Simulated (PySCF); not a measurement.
# C₂H₁₁FO₂Si₄: what the fields show

```json
{"atom": "C", "x (Å)": "-3.5539", "y (Å)": "-0.3602", "z (Å)": "0.8229"}
{"atom": "C", "x (Å)": "-2.3720", "y (Å)": "-0.9149", "z (Å)": "1.0462"}
{"atom": "Si", "x (Å)": "-0.9588", "y (Å)": "-0.9427", "z (Å)": "-0.2090"}
{"atom": "O", "x (Å)": "-1.4776", "y (Å)": "-0.4372", "z (Å)": "-1.6759"}
{"atom": "Si", "x (Å)": "0.6909", "y (Å)": "0.6127", "z (Å)": "0.1581"}
{"atom": "F", "x (Å)": "0.5786", "y (Å)": "0.9861", "z (Å)": "1.7462"}
{"atom": "Si", "x (Å)": "0.9987", "y (Å)": "2.5976", "z (Å)": "-0.9941"}
{"atom": "O", "x (Å)": "2.1344", "y (Å)": "-0.1398", "z (Å)": "0.0901"}
{"atom": "Si", "x (Å)": "3.2642", "y (Å)": "-1.2549", "z (Å)": "0.4004"}
{"atom": "H", "x (Å)": "-4.3407", "y (Å)": "-0.3314", "z (Å)": "1.5619"}
{"atom": "H", "x (Å)": "-3.7900", "y (Å)": "0.0983", "z (Å)": "-0.1252"}
{"atom": "H", "x (Å)": "-2.1912", "y (Å)": "-1.3488", "z (Å)": "2.0215"}
{"atom": "H", "x (Å)": "-0.5790", "y (Å)": "-2.3701", "z (Å)": "-0.3013"}
{"atom": "H", "x (Å)": "-2.2468", "y (Å)": "-0.8157", "z (Å)": "-2.0934"}
{"atom": "H", "x (Å)": "0.3096", "y (Å)": "3.7268", "z (Å)": "-0.3529"}
{"atom": "H", "x (Å)": "2.3982", "y (Å)": "3.0199", "z (Å)": "-1.1479"}
{"atom": "H", "x (Å)": "0.4473", "y (Å)": "2.5051", "z (Å)": "-2.3522"}
{"atom": "H", "x (Å)": "2.9127", "y (Å)": "-2.4325", "z (Å)": "-0.3948"}
{"atom": "H", "x (Å)": "4.5128", "y (Å)": "-0.6329", "z (Å)": "-0.0336"}
{"atom": "H", "x (Å)": "3.2575", "y (Å)": "-1.5547", "z (Å)": "1.8300"}
```

Geometry: GFN2-xTB.

These are results of PySCF, PBE0/pcSseg-1, SCF density, gas phase, non-relativistic, not measurements.

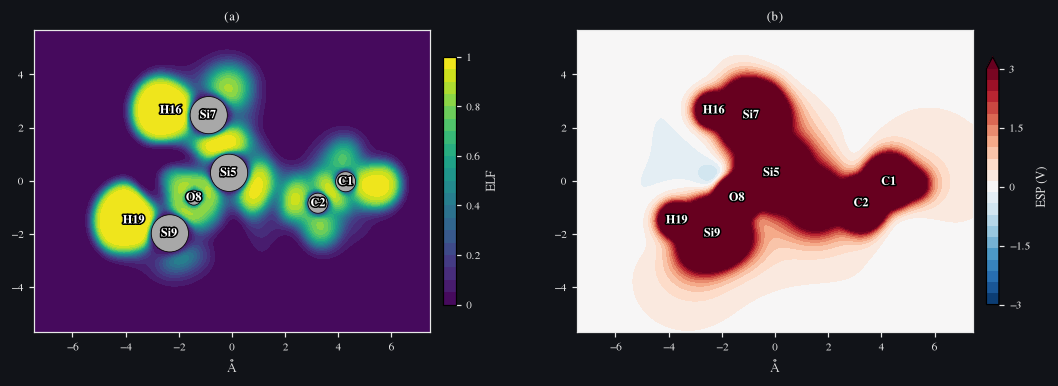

Figure 1. (a) electron localisation function; (b) molecular electrostatic potential on the plane of atoms O8, Si9 and H19. Grey discs cover the atomic cores in the ELF map.

> What do the fields say about this system?

Atoms in the plane: C, Si, O and H.
C–C (1.32 Å): the ELF peaks at about 0.90 between the atoms; a multiple bond.
Si–O (1.62 Å): the ELF peaks at about 0.85 between the atoms (a polar covalent bond).
Si–Si (2.32 Å): the ELF peaks at about 1 between the atoms (a shared electron pair).
The ELF also peaks beside O8, away from the bonds: lone-pair regions.
In this plane, outside the dense part of the molecule, the potential is most negative (−0.7 V) near O8.

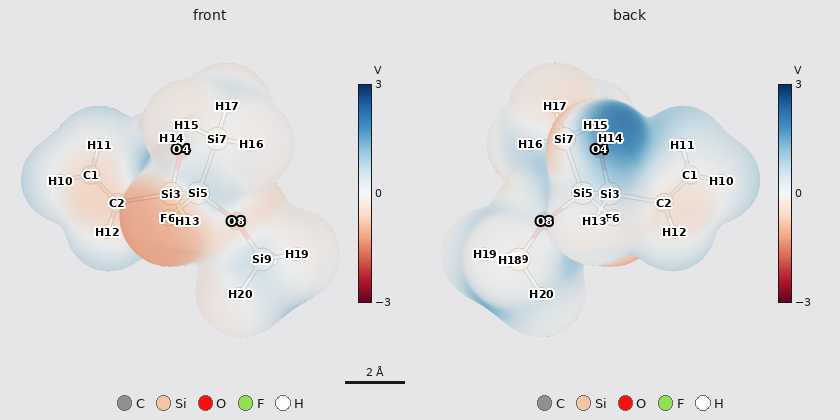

Figure 2. The electrostatic potential painted on the density surface at 0.001 e/bohr³, seen from the front and from behind; red is negative and blue positive.

> Describe the electrostatic potential map.

The most negative region (about −1.1 V, or −25 kcal/mol for a unit charge) lies over F6, the most positive (about +2.1 V, or +48 kcal/mol for a unit charge) over H14.

> How polar is the molecule by this calculation?

Its dipole moment is 2.32 D.

Run time: the PBE0/pcSseg-1 NMR shielding run behind this (20 atoms in its input) took 2.1 min on one thread of Arm Neoverse N1, with a peak memory of 1.1 GiB. The host was shared with other jobs.
